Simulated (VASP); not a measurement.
**SrCl$_{2}$: single-point calculation**

- system: SrCl$_{2}$ (Immm, 3 atoms in the cell)
- method: DFT, plane waves, PAW, settings varied from a PBE run (VASP 6.6.1)

The structure was built on a prototype by a generator. The geometry comes from this level: r2SCAN (a point of a series of strains).

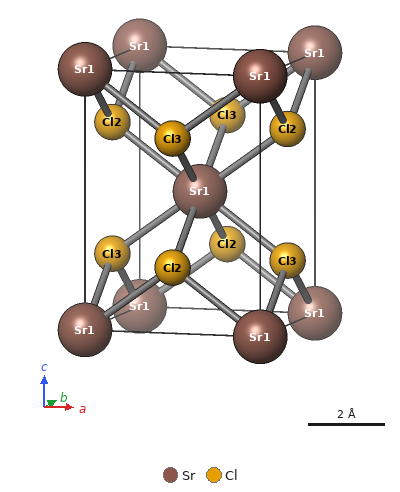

*The input geometry (ball-and-stick view of the cell 2 times as large as that of the calculation, set on its symmetry axes, seen slightly off an axis; atoms are numbered from 1 in the order of the input). An atom can appear more than once, as a periodic image.*

Near neighbours in the periodic cell (some may lie outside the picture): Sr has 8 Cl at 3.01 to 3.05 Å; Cl has 4 Sr at 3.01 to 3.05 Å.

Summary:

| quantity | value |
| --- | --- |
| outcome | converged |
| space group (tolerance 0.01 Å) | Immm (71) |
| electrons treated | 24 |
| free energy | −12.7842 eV |
| Fermi energy | 0.503 eV |
| band gap | 5.31 eV |
| pressure | 0.79 GPa |
| largest force (length of the vector) | 0.001 eV/Å |
| hardware | 1 CPU thread, shared host |
| wall time | 58 s |
| peak memory | 0.33 GiB |

Remarks:

Settings chosen away from the usual ones: MAXMIX = 40; ALGO = All; NELM = 78.

INCAR:
```
ENCUT = 520.000000
SIGMA = 0.020000
EDIFF = 1.00e-07
GGA = PE
PREC = Accurate
IBRION = -1
ISIF = 2
ISMEAR = -1
NBANDS = 19
NSW = 0
LASPH = .TRUE.
LCHARG = .FALSE.
LWAVE = .FALSE.
LREAL = .FALSE.
MAXMIX = 40
ALGO = All
NELM = 78
```

KPOINTS:
```
KPOINTS created by Atomic Simulation Environment
0
Gamma
6 6 6
0 0 0
```

POSCAR:
```
Sr Cl
 1.0000000000000000
    -0.0524657713000000    3.4977180852999998    3.4977180852999998
     3.4977180852999998   -0.0524657713000000    3.4977180852999998
     3.4452523140000002    3.4452523140000002    0.0000000000000000
 Sr  Cl
   1   2
Cartesian
 -0.0000000000000000 -0.0000000000000000  0.0000000000000000
  1.7226261569999999  1.7226261569999999  1.7659389896137447
  5.1678784709999990  5.1678784709999990  5.2294971809862529
```

Command:
```bash
mpirun -np 1 vasp_std
```

OSZICAR:
```
N       E                     dE             d eps       ncg     rms           ort
DAV:   1     0.141262687639E+03    0.14126E+03   -0.12509E+04   874   0.119E+03
DAV:   2    -0.383609654848E+01   -0.14510E+03   -0.14016E+03   874   0.219E+02
DAV:   3    -0.127928378534E+02   -0.89567E+01   -0.89283E+01   874   0.549E+01
DAV:   4    -0.130606772880E+02   -0.26784E+00   -0.26751E+00   874   0.829E+00
DAV:   5    -0.130638010798E+02   -0.31238E-02   -0.31236E-02   874   0.794E-01
SDA:   6    -0.123702897914E+02    0.69351E+00   -0.31236E-02   874   0.173E+01   0.000E+00
CGA:   7    -0.127416299194E+02   -0.37134E+00   -0.37153E+00   874   0.891E-01  -0.486E-02
CGA:   8    -0.127731377705E+02   -0.31508E-01   -0.31511E-01   874   0.278E-01  -0.170E-04
CGA:   9    -0.127812965726E+02   -0.81588E-02   -0.81720E-02   874   0.886E-02  -0.150E-03
CGA:  10    -0.127833855989E+02   -0.20890E-02   -0.20892E-02   874   0.214E-02  -0.113E-04
CGA:  11    -0.127840307685E+02   -0.64517E-03   -0.64529E-03   874   0.408E-03  -0.129E-05
CGA:  12    -0.127841526841E+02   -0.12192E-03   -0.12264E-03   874   0.115E-03  -0.108E-04
CGA:  13    -0.127841928859E+02   -0.40202E-04   -0.40701E-04   874   0.397E-04  -0.407E-05
CGA:  14    -0.127842086448E+02   -0.15759E-04   -0.15660E-04   874   0.163E-04   0.633E-06
CGA:  15    -0.127842150018E+02   -0.63570E-05   -0.64515E-05   874   0.427E-05  -0.776E-06
CGA:  16    -0.127842165570E+02   -0.15552E-05   -0.16424E-05   874   0.111E-05  -0.709E-06
CGA:  17    -0.127842168418E+02   -0.28483E-06   -0.28327E-06   874   0.241E-06   0.106E-06
CGA:  18    -0.127842169367E+02   -0.94830E-07   -0.94003E-07   874   0.874E-07   0.134E-07
   1 F= -.12784217E+02 E0= -.12784217E+02  d E =-.245413E-10
```

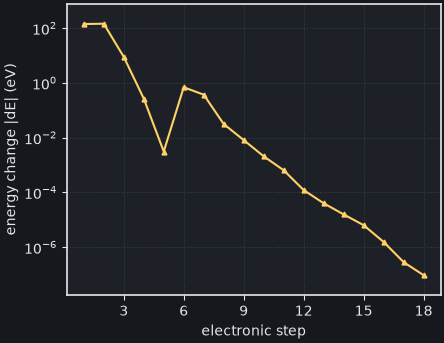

*Convergence of the self-consistent field: energy change |dE| against the electronic step.*

It takes 18 electronic steps. The density is held fixed in the first few steps, and dE rises again when its update begins.

Parts of OUTCAR:
```
k-points           NKPTS =     46   k-points in BZ     NKDIM =     46   number of bands    NBANDS=     19

   NELECT =      24.0000    total number of electrons

   dimension x,y,z NGX =    40 NGY =   40 NGZ =   36
   dimension x,y,z NGXF=    80 NGYF=   80 NGZF=   72

  energy-cutoff  :      520.00
  volume of cell :       85.56
      direct lattice vectors                 reciprocal lattice vectors
    -0.052465771  3.497718085  3.497718085    -0.140837776  0.140837776  0.142950343
     3.497718085 -0.052465771  3.497718085     0.140837776 -0.140837776  0.142950343
     3.445252314  3.445252314  0.000000000     0.145127252  0.145127252 -0.142950343

 k-points in reciprocal lattice and weights: KPOINTS created by Atomic Simulation Env
   0.00000000  0.00000000  0.00000000       0.005
   0.16666667  0.00000000  0.00000000       0.019
   0.33333333  0.00000000  0.00000000       0.019
   0.50000000  0.00000000  0.00000000       0.009
   0.16666667  0.16666667  0.00000000       0.009
   0.33333333  0.16666667  0.00000000       0.019
   0.50000000  0.16666667  0.00000000       0.019
  -0.33333333  0.16666667  0.00000000       0.019
  -0.16666667  0.16666667  0.00000000       0.009
   0.33333333  0.33333333  0.00000000       0.009
   0.50000000  0.33333333  0.00000000       0.019
  -0.33333333  0.33333333  0.00000000       0.009
   0.50000000  0.50000000  0.00000000       0.005
  -0.00000000 -0.00000000  0.16666667       0.019
   0.16666667 -0.00000000  0.16666667       0.019
   0.33333333  0.00000000  0.16666667       0.037
   0.50000000  0.00000000  0.16666667       0.037
  -0.33333333 -0.00000000  0.16666667       0.037
  -0.16666667 -0.00000000  0.16666667       0.037
   0.33333333  0.33333333  0.16666667       0.019
   0.50000000  0.33333333  0.16666667       0.037
  -0.33333333  0.33333333  0.16666667       0.037
  -0.16666667  0.33333333  0.16666667       0.019
   0.50000000  0.50000000  0.16666667       0.019
  -0.33333333  0.50000000  0.16666667       0.019
  -0.00000000 -0.00000000  0.33333333       0.019
   0.16666667 -0.00000000  0.33333333       0.037
   0.33333333 -0.00000000  0.33333333       0.019
   0.50000000  0.00000000  0.33333333       0.037
  -0.33333333  0.00000000  0.33333333       0.037
  -0.16666667 -0.00000000  0.33333333       0.037
   0.16666667  0.16666667  0.33333333       0.009
   0.50000000  0.16666667  0.33333333       0.037
  -0.33333333  0.16666667  0.33333333       0.019
   0.50000000  0.50000000  0.33333333       0.019
  -0.33333333  0.50000000  0.33333333       0.037
  -0.16666667  0.50000000  0.33333333       0.019
  -0.33333333 -0.33333333  0.33333333       0.009
  -0.00000000 -0.00000000  0.50000000       0.009
   0.16666667 -0.00000000  0.50000000       0.037
   0.33333333 -0.00000000  0.50000000       0.037
   0.50000000 -0.00000000  0.50000000       0.009
   0.16666667  0.16666667  0.50000000       0.019
   0.33333333  0.16666667  0.50000000       0.019
  -0.33333333  0.16666667  0.50000000       0.019
  -0.16666667  0.16666667  0.50000000       0.019

 E-fermi :   0.5028

 k-point     1 :       0.0000    0.0000    0.0000
  band No.  band energies     occupation
      1     -32.8110      2.00000
      2     -14.8010      2.00000
      3     -14.8006      2.00000
      4     -14.7979      2.00000
      5     -13.1796      2.00000
      6     -12.3443      2.00000
      7      -2.0201      2.00000
      8      -1.9987      2.00000
      9      -1.9707      2.00000
     10      -0.2549      2.00000
     11      -0.2320      2.00000
     12      -0.2114      2.00000
     13       5.4080      0.00000
     14       6.1972      0.00000
     15       6.2055      0.00000
     16       8.9627      0.00000
     17       9.1271      0.00000
     18       9.2916      0.00000
     19       9.3635      0.00000

 k-point     2 :       0.1667    0.0000    0.0000
  band No.  band energies     occupation
      1     -32.8103      2.00000
      2     -14.8814      2.00000
      3     -14.8034      2.00000
      4     -14.8012      2.00000
      5     -13.0404      2.00000
      6     -12.3971      2.00000
      7      -1.9039      2.00000
      8      -1.8747      2.00000
      9      -1.8336      2.00000
     10      -0.5223      2.00000
     11      -0.3935      2.00000
     12      -0.3743      2.00000
     13       5.9907      0.00000
     14       6.3814      0.00000
     15       6.4205      0.00000
     16       8.0504      0.00000
     17       8.7766      0.00000
     18       8.8567      0.00000
     19       9.8941      0.00000

 k-point     3 :       0.3333    0.0000    0.0000
  band No.  band energies     occupation
      1     -32.8089      2.00000
      2     -15.0120      2.00000
      3     -14.8088      2.00000
      4     -14.8077      2.00000
      5     -12.8267      2.00000
      6     -12.4603      2.00000
      7      -1.6385      2.00000
      8      -1.6343      2.00000
      9      -1.4893      2.00000
     10      -1.0319      2.00000
     11      -0.7151      2.00000
     12      -0.7003      2.00000
     13       6.6551      0.00000
     14       6.7536      0.00000
     15       6.9149      0.00000
     16       7.9909      0.00000
     17       8.5998      0.00000
     18       8.6663      0.00000
     19       9.1374      0.00000

 k-point     4 :       0.5000    0.0000    0.0000
  band No.  band energies     occupation
      1     -32.8082      2.00000
      2     -15.0669      2.00000
      3     -14.8115      2.00000
      4     -14.8109      2.00000
      5     -12.7791      2.00000
      6     -12.4390      2.00000
      7      -1.4487      2.00000
      8      -1.4114      2.00000
      9      -1.3762      2.00000
     10      -1.2031      2.00000
     11      -0.9719      2.00000
     12      -0.9109      2.00000
     13       6.7271      0.00000
     14       6.8434      0.00000
     15       7.5261      0.00000
     16       7.9364      0.00000
     17       8.6173      0.00000
     18       8.7151      0.00000
     19       8.7802      0.00000

 k-point     5 :       0.1667    0.1667    0.0000
  band No.  band energies     occupation
      1     -32.8100      2.00000
      2     -14.9025      2.00000
      3     -14.8091      2.00000
      4     -14.8055      2.00000
      5     -12.9829      2.00000
      6     -12.4229      2.00000
      7      -1.9782      2.00000
      8      -1.9266      2.00000
      9      -1.5627      2.00000
     10      -0.9870      2.00000
     11      -0.2448      2.00000
     12      -0.1981      2.00000
     13       6.0413      0.00000
     14       6.4563      0.00000
     15       6.4590      0.00000
     16       8.3604      0.00000
     17       8.4229      0.00000
     18       8.8663      0.00000
     19       9.0040      0.00000

 [... the levels of 40 k-points are left out ...]

 k-point    46 :      -0.1667    0.1667    0.5000
  band No.  band energies     occupation
      1     -32.8072      2.00000
      2     -15.0216      2.00000
      3     -14.9368      2.00000
      4     -14.8253      2.00000
      5     -12.6201      2.00000
      6     -12.4844      2.00000
      7      -2.1815      2.00000
      8      -2.0181      2.00000
      9      -1.2448      2.00000
     10      -1.0097      2.00000
     11      -0.3098      2.00000
     12      -0.2167      2.00000
     13       6.3449      0.00000
     14       7.0933      0.00000
     15       7.4726      0.00000
     16       7.5007      0.00000
     17       8.2778      0.00000
     18       9.2253      0.00000
     19       9.9008      0.00000

  Total        0.4199703      0.4199703      0.4270997      0.1474653      0.0000000      0.0000000
  in kB        7.8639810      7.8639810      7.9974810      2.7613004      0.0000000      0.0000000
  external PRESSURE =       7.9084810 kB  Pullay stress =       0.0000000 kB

 POSITION                                       TOTAL-FORCE (eV/Angst)
 -----------------------------------------------------------------------------------
      0.00000      0.00000      0.00000        -0.000000      0.000000      0.000000
      1.72263      1.72263      1.76594        -0.000000     -0.000000      0.000996
      5.16788      5.16788      5.22950         0.000000      0.000000     -0.000996
 -----------------------------------------------------------------------------------
    total drift:                               -0.000000     -0.000000     -0.000000

  FREE ENERGIE OF THE ION-ELECTRON SYSTEM (eV)
  ---------------------------------------------------
  free  energy   TOTEN  =       -12.7842169367 eV

  energy  without entropy=      -12.7842169367  energy(sigma->0) =      -12.78421694
```

Hardware used: one MPI rank of Intel Xeon Platinum 8488C. The machine was shared with other jobs.
